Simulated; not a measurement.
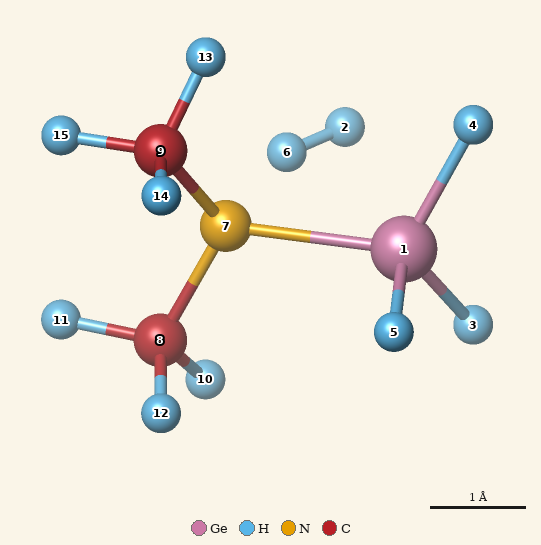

Starting structure of C$_{2}$H$_{11}$GeN (started from a transition state, displaced along its imaginary mode). The picture is a ball-and-stick view, seen at a tilt.

Method: RKS PBE0-D4/def2-TZVP.

Input file:
```yaml
crystal:
  periodic: [false, false, false]
  atoms:
    - {symbol: Ge, position_ang: [-0.065713, 1.503280, -0.598910]}
    - {symbol: H, position_ang: [-1.438468, -0.024058, -1.680054]}
    - {symbol: H, position_ang: [0.491378, 1.659817, -2.030029]}
    - {symbol: H, position_ang: [-1.417488, 2.223677, -0.403069]}
    - {symbol: H, position_ang: [0.943247, 2.082967, 0.384312]}
    - {symbol: H, position_ang: [-1.047138, -0.352153, -1.106720]}
    - {symbol: N, position_ang: [-0.071066, -0.313657, 0.024687]}
    - {symbol: C, position_ang: [1.169123, -1.019641, -0.198350]}
    - {symbol: C, position_ang: [-0.640498, -0.485907, 1.340813]}
    - {symbol: H, position_ang: [1.408055, -1.014357, -1.269360]}
    - {symbol: H, position_ang: [1.078986, -2.068191, 0.112643]}
    - {symbol: H, position_ang: [2.009001, -0.574595, 0.349358]}
    - {symbol: H, position_ang: [-1.670384, -0.107233, 1.348494]}
    - {symbol: H, position_ang: [-0.069303, 0.039047, 2.116428]}
    - {symbol: H, position_ang: [-0.679631, -1.549195, 1.609658]}
basis:
  gaussian: {orbitals: def2-TZVP}
hamiltonian: {xc: pbe0, dispersion: d4}
relax: {f_tol: 0.005, max_steps: 200}
```

Run as
```bash
dft run in.yaml --threads 8 --pin off --events-out ev --progress --plain --max-ram 19148MiB
```

**What does the optimiser find from here?**

The largest move after the best rigid fit is that of H2, 1.87 Å. By element the largest moves are H 1.87 Å, Ge 0.51 Å, N 0.35 Å, C 0.19 Å. Near-neighbour distances that change, for instance: Ge1–H2 2.321 → 4.481 Å, Ge1–H6 2.160 → 3.741 Å, H6–N7 1.495 → 2.514 Å, Ge1–N7 1.921 → 1.842 Å. Among the angles between lasting bonds that change: H5–Ge1–N7 98.8° → 112.6°, H3–Ge1–N7 113.4° → 106.9°, Ge1–N7–C8 114.2° → 116.7°. After 25 geometry steps the energy has fallen by 26.4 kcal/mol. Largest force component: 1.7 eV/Å at the start, 0.0027 eV/Å at the end.

History of the run:

```tsv
step	E − E(0), kcal/mol	largest force component, eV/Å
0	0.00	1.7284
1	-10.49	1.1956
2	-17.83	1.2541
3	-22.67	0.5648
4	-24.58	0.4521
5	-25.53	0.2450
6	-26.00	0.0844
7	-26.09	0.0803
8	-26.11	0.0614
9	-26.15	0.0910
10	-26.17	0.1626
11	-26.20	0.0859
12	-26.24	0.0715
13	-26.25	0.2243
14	-26.29	0.0766
15	-26.30	0.0268
16	-26.32	0.0191
17	-26.34	0.1539
18	-26.36	0.0709
19	-26.38	0.0192
20	-26.38	0.1143
21	-26.39	0.0190
22	-26.39	0.0109
23	-26.39	0.0043
24	-26.39	0.0057
25	-26.39	0.0027
```

Final geometry:

```xyz
15

Ge    0.2462    1.8143   -0.3400
H    -1.9995   -1.8093   -1.7214
H     0.7611    1.9181   -1.7833
H    -1.1298    2.4763   -0.1738
H     1.2594    2.4973    0.6135
H    -1.5790   -1.2691   -1.4147
N     0.0273    0.0225    0.0243
C     1.1522   -0.8391   -0.2535
C    -0.6313   -0.3126    1.2646
H     1.6047   -0.5810   -1.2141
H     0.8164   -1.8814   -0.3172
H     1.9396   -0.7946    0.5174
H    -1.4969    0.3345    1.4261
H     0.0257   -0.2297    2.1465
H    -0.9960   -1.3465    1.2255
```

The end point in the same view:

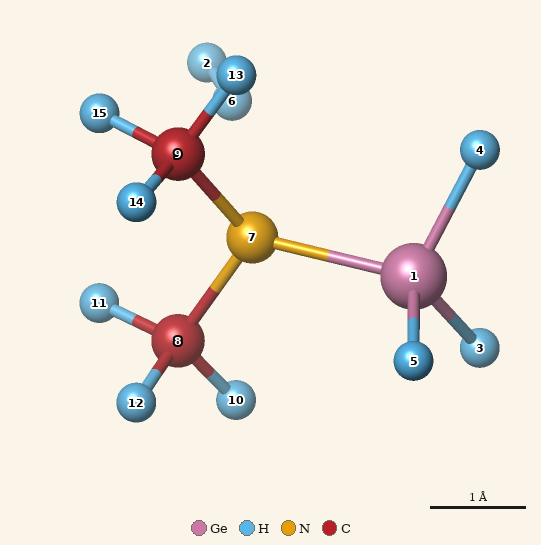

A run of the PBE0-D4/def2-TZVP calculation behind this (15 atoms in its input) took 62 s of wall time on 8 threads of Arm Neoverse V2. The host was shared, so the time is rough. The program was a development build.
